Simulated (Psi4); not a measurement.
# CH4Si (SMILES C[SiH]): CAM-B3LYP/def2-TZVP

Aim: the vertical singlet–triplet gap of CH4Si at CAM-B3LYP/def2-TZVP, from 2 runs. 

Program for the calculation: Psi4 1.11.

1 further run of the same task is left out (set aside as unsound or not needed).

## 1. Starting point

CH4Si has 6 atoms, charge 0, and is taken as a singlet. As SMILES, `C[SiH]`. Geometry: relaxed at PBE0-D4/def2-TZVP.

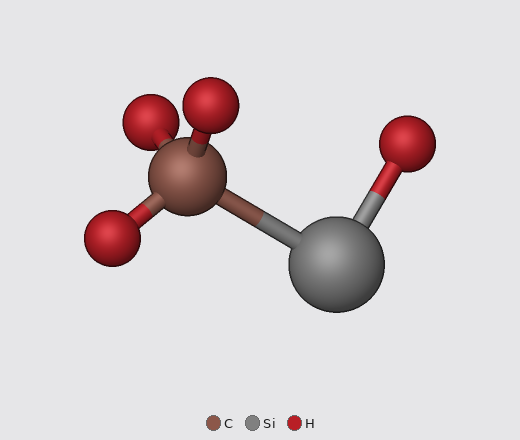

The structure, seen from a chosen angle (carbon brown, silicon grey, hydrogen red).

## 2. The energy at CAM-B3LYP/def2-TZVP

Contents of job.json:

```json
{
  "schema_name": "qcschema_input",
  "schema_version": 1,
  "molecule": {
    "schema_name": "qcschema_molecule",
    "schema_version": 2,
    "symbols": ["C", "Si", "H", "H", "H", "H"],
    "geometry": [-0.17668939, -0.69163976, -0.69976558, 1.73344577, 0.39646454, 2.12083963, -2.18622415, -0.77497668, -0.19313001, 0.40629112, -2.52391821, -1.44186103, -0.04535343, 0.72187538, -2.21249135, 0.26871905, 2.87238371, 2.42640834],
    "molecular_charge": 0,
    "molecular_multiplicity": 1,
    "fix_symmetry": "c1",
    "fix_com": true,
    "fix_orientation": true
  },
  "driver": "energy",
  "model": {
    "method": "cam-b3lyp",
    "basis": "def2-TZVP"
  },
  "keywords": {
    "puream": true,
    "e_convergence": 1e-09,
    "d_convergence": 1e-08,
    "scf_type": "pk",
    "dft_radial_points": 99,
    "dft_spherical_points": 590,
    "scf_properties": ["LOWDIN_CHARGES", "MAYER_INDICES", "WIBERG_LOWDIN_INDICES"]
  }
}
```

The run is started by

```bash
$ psi4 --qcschema job.json -n 1 --memory 2200MB
```

stdout:

```text
[...]
  Running in c1 symmetry.
[...]
  Nuclear repulsion =   48.603693730984361
[...]
  Multiplicity = 1
[...]
  Nalpha       = 12
  Nbeta        = 12
[...]
    Number of basis functions: 92
[...]
   @RKS iter   1:  -329.73386407314592   -4.25775e-01   7.35038e-03 DIIS/ADIIS
[...]
   @RKS iter  10:  -329.93832511406515   -9.49285e-12   6.16890e-09 DIIS
[...]
    Orbital Energies [Eh]
    ---------------------
    Doubly Occupied:
       1A    -66.193323     2A    -10.228424     3A     -5.352682
       4A     -3.716919     5A     -3.708481     6A     -3.705250
       7A     -0.781954     8A     -0.546397     9A     -0.477844
      10A     -0.472702    11A     -0.374115    12A     -0.278786
[...]
  @RKS Final Energy:  -329.93832511406515
   => Energetics <=
    Nuclear Repulsion Energy =             48.6036937309843609
    One-Electron Energy =                -551.1165484591984978
    Two-Electron Energy =                 193.3403871068657622
    DFT Exchange-Correlation Energy =     -20.7658574927167301
    Empirical Dispersion Energy =           0.0000000000000000
    VV10 Nonlocal Energy =                  0.0000000000000000
    Total Energy =                       -329.9383251140651510
[...]
 Multipole Moments:
 ------------------------------------------------------------------------------------
     Multipole            Electronic (a.u.)      Nuclear  (a.u.)        Total (a.u.)
 ------------------------------------------------------------------------------------
 L = 1.  Multiply by 2.5417464519 to convert [e a0] to [Debye]
 Dipole X            :        -21.9064813           21.6515370           -0.2549443
 Dipole Y            :         -1.7590657            1.6960292           -0.0630365
 Dipole Z            :        -24.3873451           24.0720873           -0.3152579
 Magnitude           :                                                    0.4103142
[...]
```

The result, in JSON:

```text
{
 "driver": "energy",
 "model": {
  "method": "cam-b3lyp",
  "basis": "def2-TZVP"
 },
 "success": true,
 "return_result": -329.93832511406515,
 "properties": {
  "calcinfo_nbasis": 92,
  "calcinfo_nmo": 92,
  "calcinfo_nalpha": 12,
  "calcinfo_nbeta": 12,
  "calcinfo_natom": 6,
  "nuclear_repulsion_energy": 48.60369373098436,
  "return_energy": -329.93832511406515,
  "scf_one_electron_energy": -551.1165484591985,
  "scf_two_electron_energy": 193.34038710686576,
  "scf_xc_energy": -20.76585749271673,
  "scf_dipole_moment": [-0.2549443076933109, -0.06303654237798484, -0.3152578565795494],
  "scf_total_energy": -329.93832511406515,
  "scf_iterations": 10
 }
}
```

It took 20 s on 1 thread of Intel Xeon Platinum 8488C (Sapphire Rapids), shared host; peak memory 1.2 GiB.

## 3. The triplet: energy and forces at UCAM-B3LYP/def2-TZVP

Contents of ch4si.xyz:

```xyz
6
CH4Si
C     -0.093500    -0.366000    -0.370300
Si     0.917300     0.209800     1.122300
H     -1.156900    -0.410100    -0.102200
H      0.215000    -1.335600    -0.763000
H     -0.024000     0.382000    -1.170800
H      0.142200     1.520000     1.284000
```

Contents of calc.py:

```python
import psi4

psi4.set_memory(2200000000)
psi4.set_num_threads(1)
psi4.core.set_output_file('output.dat', False)

with open('ch4si.xyz') as f:
    atoms = ''.join(f.readlines()[2:])
mol = psi4.geometry('0 3\n' + atoms + 'symmetry c1\nno_reorient\nno_com')

psi4.set_options({
    'basis': 'def2-TZVP',
    'reference': 'uks',
    'puream': True,
    'e_convergence': 1e-09,
    'd_convergence': 1e-08,
    'scf_type': 'pk',
    'dft_radial_points': 99,
    'dft_spherical_points': 590,
    'maxiter': 100,
})

E, wfn = psi4.gradient("CAM-B3LYP", molecule=mol, return_wfn=True)
psi4.oeprop(wfn, "QUADRUPOLE", "WIBERG_LOWDIN_INDICES", "MAYER_INDICES")
print('gradient / Eh bohr^-1')
print(E.np.round(6))
print(f'energy = {wfn.energy():.10f} Eh')
```

The run is started by

```bash
$ python calc.py
```

output.dat:

```text
[...]
  Running in c1 symmetry.
[...]
  Nuclear repulsion =   48.603693658180966
[...]
  Multiplicity = 3
[...]
  Nalpha       = 13
  Nbeta        = 11
[...]
    Number of basis functions: 92
[...]
   @UKS iter   1:  -329.67510924717720   -3.67020e-01   7.37268e-03 DIIS/ADIIS
[...]
   @UKS iter  13:  -329.88978272195192   -1.41540e-11   8.28200e-09 DIIS
[...]
   @S^2 Observed:                2.002375756E+00
[...]
    Orbital Energies [Eh]
    ---------------------
    Alpha Occupied:
       1A    -66.196959     2A    -10.241479     3A     -5.358388
       4A     -3.719457     5A     -3.718646     6A     -3.713840
       7A     -0.788543     8A     -0.571255     9A     -0.486263
      10A     -0.477696    11A     -0.385695    12A     -0.330517
      13A     -0.230672
    Alpha Virtual:
      14A      0.044698    15A      0.093410    16A      0.119412
      17A      0.137086    18A      0.141529    19A      0.218109
      20A      0.227633    21A      0.228038    22A      0.241817
      23A      0.248831    24A      0.249971    25A      0.264204
[...]
  @UKS Final Energy:  -329.88978272195192
   => Energetics <=
    Nuclear Repulsion Energy =             48.6036936581809655
    One-Electron Energy =                -550.9702053512025941
    Two-Electron Energy =                 193.2347050425626946
    DFT Exchange-Correlation Energy =     -20.7579760714929975
    Empirical Dispersion Energy =           0.0000000000000000
    VV10 Nonlocal Energy =                  0.0000000000000000
    Total Energy =                       -329.8897827219518604
[...]
  -Total Gradient:
     Atom            X                  Y                   Z
    ------   -----------------  -----------------  -----------------
       1       -0.002599405022     0.013204566493     0.007647819282
       2        0.027033760741    -0.021122325865     0.012490669063
       3       -0.005112542548     0.002676603584    -0.004150286181
       4        0.003168154375    -0.000862831361     0.002656616526
       5       -0.005511808392     0.002404674360    -0.003592994677
       6       -0.016978441611     0.003698870563    -0.015052471898
[...]
 Multipole Moments:
 ------------------------------------------------------------------------------------
     Multipole            Electronic (a.u.)      Nuclear  (a.u.)        Total (a.u.)
 ------------------------------------------------------------------------------------
 L = 1.  Multiply by 2.5417464519 to convert [e a0] to [Debye]
 Dipole X            :        -21.6811984           21.6515371           -0.0296613
 Dipole Y            :         -1.9142152            1.6960292           -0.2181860
 Dipole Z            :        -24.2673655           24.0720873           -0.1952782
 Magnitude           :                                                    0.2943102
 L = 2.  Multiply by 1.3450342976 to convert [e a0^2] to [Debye ang]
 Quadrupole XX       :        -63.4552632           47.2739098          -16.1813534
 Quadrupole XY       :        -12.4726343           11.7626813           -0.7099530
[...]
```

On the terminal:

```text
gradient / Eh bohr^-1
[[-0.002599  0.013205  0.007648]
 [ 0.027034 -0.021122  0.012491]
 [-0.005113  0.002677 -0.00415 ]
 [ 0.003168 -0.000863  0.002657]
 [-0.005512  0.002405 -0.003593]
 [-0.016978  0.003699 -0.015052]]
energy = -329.8897827220 Eh
```

It took 47 s on 1 thread of Intel Xeon Platinum 8488C (Sapphire Rapids), shared host; peak memory 1.2 GiB.

## 4. Outcome

At CAM-B3LYP/def2-TZVP:

| quantity | value |
| --- | --- |
| singlet: total energy | -329.93833 Eh |
| singlet: dipole moment | 1.04 D |
| singlet: HOMO energy | -7.59 eV |
| singlet: LUMO energy | -1.42 eV |
| singlet: HOMO–LUMO gap | 6.17 eV |
| triplet: total energy | -329.88978 Eh |
| triplet: dipole moment | 0.75 D |
| triplet: HOMO energy (highest over α and β) | -6.28 eV |
| triplet: LUMO energy (lowest over α and β) | -2.76 eV |
| triplet: ⟨S²⟩ | 2.002 |
| triplet: largest force on an atom | 1.877 eV/Å |
| vertical energy of the triplet above the singlet | 1.321 eV |

**Reading.** At this shape the triplet lies 1.32 eV (127 kJ/mol) above the singlet.
